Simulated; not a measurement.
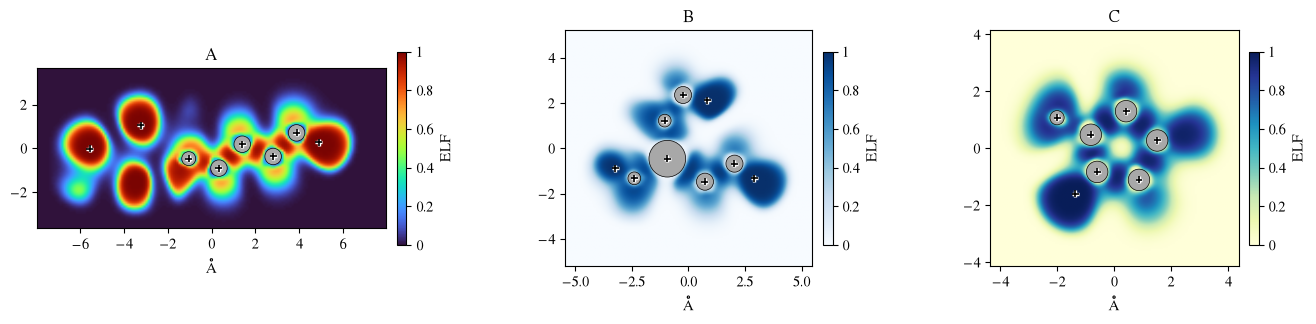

The electron localisation function of 3 systems, each on a plane through atoms (crosses mark nuclei in the plane; grey discs cover the cores).

All numbers below come from RKS PBE0-D4/def2-TZVPP.

System 1: C5H6F2, the plane of atoms F1, C2 and C3. Geometry: PBE0-D4/def2-TZVP.

| atom | x (Å) | y (Å) | z (Å) |
| --- | --- | --- | --- |
| F | -1.7661 | -1.0241 | 1.6521 |
| C | -0.8033 | -0.5809 | 0.8499 |
| C | 0.4337 | -1.0477 | 0.7736 |
| C | 1.2283 | -0.2629 | -0.2218 |
| C | 0.1712 | 0.6165 | -0.9177 |
| C | -1.0660 | 0.5923 | -0.0291 |
| F | -1.1581 | 1.7478 | 0.7485 |
| H | 0.8264 | -1.8626 | 1.3676 |
| H | 1.9994 | 0.3324 | 0.2787 |
| H | 1.7479 | -0.9072 | -0.9360 |
| H | 0.4967 | 1.6443 | -1.0806 |
| H | -0.0816 | 0.1916 | -1.8910 |
| H | -2.0082 | 0.5259 | -0.5795 |

System 2: C8H19N (SMILES CCCCNCCCC), the plane of atoms C2, C1 and H11. Geometry: PBE0-D4/def2-TZVP.

| atom | x (Å) | y (Å) | z (Å) |
| --- | --- | --- | --- |
| C | -4.3728 | -1.4981 | 0.4021 |
| C | -3.0427 | -1.7505 | -0.2860 |
| C | -2.0451 | -0.6212 | -0.0902 |
| C | -0.7183 | -0.8818 | -0.7961 |
| N | 0.2868 | 0.1558 | -0.7020 |
| C | 0.7763 | 0.4286 | 0.6341 |
| C | 1.9541 | 1.3874 | 0.6044 |
| C | 3.1827 | 0.8307 | -0.0955 |
| C | 4.3225 | 1.8311 | -0.1699 |
| H | -4.8458 | -0.5881 | 0.0223 |
| H | -5.0704 | -2.3244 | 0.2466 |
| H | -4.2406 | -1.3732 | 1.4805 |
| H | -3.2070 | -1.9052 | -1.3590 |
| H | -2.6067 | -2.6841 | 0.0887 |
| H | -2.4741 | 0.3161 | -0.4687 |
| H | -1.8762 | -0.4709 | 0.9819 |
| H | -0.9124 | -1.0662 | -1.8590 |
| H | -0.2778 | -1.8070 | -0.4045 |
| H | -0.0563 | 1.0120 | -1.1221 |
| H | 1.0970 | -0.5271 | 1.0676 |
| H | 0.0037 | 0.8306 | 1.3100 |
| H | 1.6435 | 2.3190 | 0.1119 |
| H | 2.2082 | 1.6647 | 1.6340 |
| H | 3.5155 | -0.0693 | 0.4354 |
| H | 2.8989 | 0.5033 | -1.0992 |
| H | 4.0261 | 2.7242 | -0.7278 |
| H | 4.6328 | 2.1567 | 0.8276 |
| H | 5.1981 | 1.4070 | -0.6670 |

System 3: C3H9AlO2 (SMILES C[CH2][Al]([OH])[O]C), the plane of atoms Al3, O5 and C6. Geometry: PBE0-D4/def2-TZVP.

```
atom    x (Å)    y (Å)    z (Å)
   C  -0.0711  -1.4590   1.3089
   C   0.9213  -1.3370   0.1534
  Al   0.7601   0.2286  -0.9961
   O   1.8567   0.3847  -2.2804
   O  -0.3868   1.4512  -0.8200
   C  -1.4553   1.8146  -0.0046
   H   0.0946  -2.3677   1.8955
   H  -1.1052  -1.4906   0.9552
   H   0.0028  -0.6145   1.9993
   H   1.9504  -1.3522   0.5336
   H   0.8589  -2.2196  -0.4955
   H   1.8317   1.1283  -2.8805
   H  -1.2709   2.7952   0.4484
   H  -2.3757   1.8893  -0.5945
   H  -1.6332   1.0979   0.8064
```

Which map belongs to which system?

Panel A is system 2, C8H19N: the plane holds C, N and H. C–N (1.45 Å): the ELF peaks at about 0.95 between the atoms: a covalent bond. Panel B is system 3, C3H9AlO2: the plane holds C, Al, O and H. C–O (1.39 Å): the ELF peaks at about 0.90 between the atoms: a polar covalent bond. Panel C is system 1, C5H6F2: the plane holds F, C and H. C–C (1.32 Å): the ELF peaks at about 0.95 between the atoms; a multiple bond.

Time and hardware: 3 timed runs behind this (PBE0-D4/def2-TZVPP single point; inputs of 13 to 28 atoms) took 4.1 to 4.5 s of wall time each, on 2 to 4 threads of AMD EPYC 7R13 or Arm Neoverse V2, plus one NVIDIA H100 GPU for 2 of the runs. Launch command of the longest: `dft run in.yaml --threads 4 --pin off --events-out ev --progress --plain --max-ram 66560MiB --backend cuda --devices 0, --max-vram 37GiB`. The hosts and some GPUs were shared with other jobs. The program was a development build.
